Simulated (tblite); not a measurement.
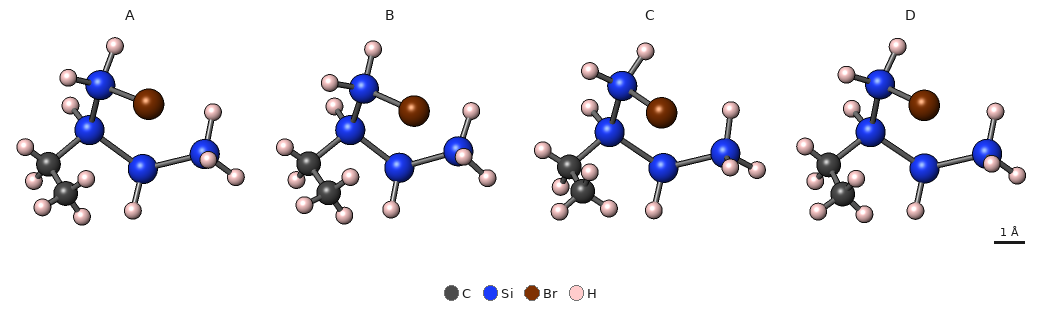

4 geometries from one relaxation of C2H13BrSi4, in shuffled order. Style: ball-and-stick. Shown at a tilt.

All numbers below come from GFN2-xTB geometry optimisation, gas phase in tblite 0.8.0. 

> Put them in the order of the run, from the start to the converged end.

B, A, D, C. They are steps 0, 17, 51, 117, at +23.3 kcal/mol, +1.88 kcal/mol, +0.42 kcal/mol relative to the last. An H atom moves most after the best rigid fit: 0.86 Å. By element the largest moves are H 0.86 Å, Br 0.52 Å, C 0.34 Å, Si 0.30 Å. Among the contacts that change: Br–Si 3.424 → 4.114 Å, Si–Si 2.190 → 2.344 Å, Si–Si 2.206 → 2.327 Å, C–Si 1.888 → 1.916 Å. Among the angles between lasting bonds that change: Br–Si–H 111.0° → 101.0°, C–C–Si 103.9° → 113.0°, Si–Si–H 112.3° → 120.2°. Among other motions, groups turn about C–C by about 25°, Si–Si by about 20°. The energy falls by 23.3 kcal/mol in 117 geometry steps. Cost: 2.5 s on 1 thread of Arm Neoverse N1 (shared host).
